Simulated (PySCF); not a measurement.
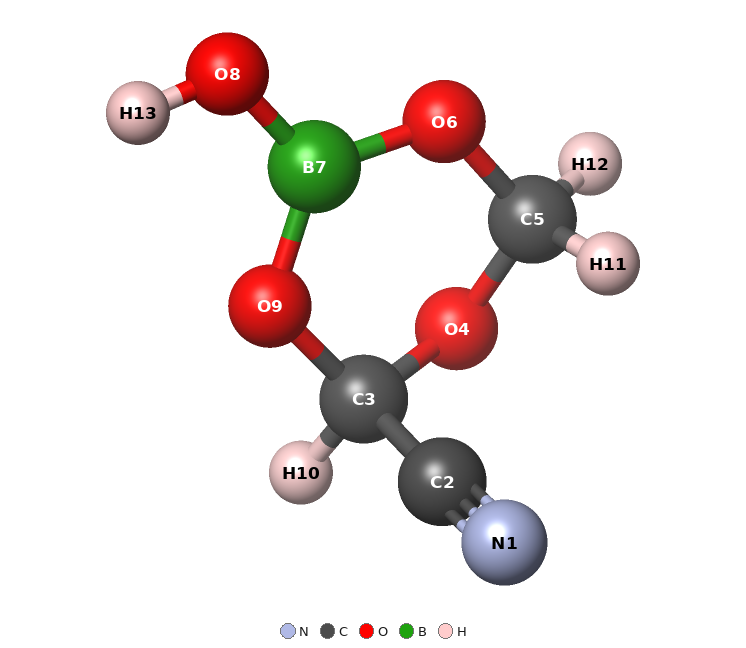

The computed structure is the end point of a GFN2-xTB optimisation. No frequency run is at hand to confirm it as a minimum. Properties computed with B3LYP/pcJ-1 indirect spin-spin coupling, non-relativistic, gas phase (PySCF 2.14.0). Isotopes: 11B, 13C, 1H, 15N, 17O.

Give the spin–spin coupling constants of these pairs, with the number of bonds between them: O6/B7, B7/O8, C5/B7, B7/H10.

```json
{"pair": "O6, B7", "bonds apart": "1", "J (Hz)": "−22.1"}
{"pair": "B7, O8", "bonds apart": "1", "J (Hz)": "−27.5"}
{"pair": "C5, B7", "bonds apart": "2", "J (Hz)": "−0.8"}
{"pair": "B7, H10", "bonds apart": "3", "J (Hz)": "3.0"}
```

The geometry is semi-empirical. Around B such bond lengths and angles can be off by a tenth of an ångström or more and by several degrees, and values that hang on the shape move with them.

The B3LYP/pcJ-1 indirect spin-spin coupling run behind this (13 atoms in its input) took 57 s of wall time on one thread of Arm Neoverse V1, with a peak memory of 1.1 GiB. The host was shared, so the time is rough.
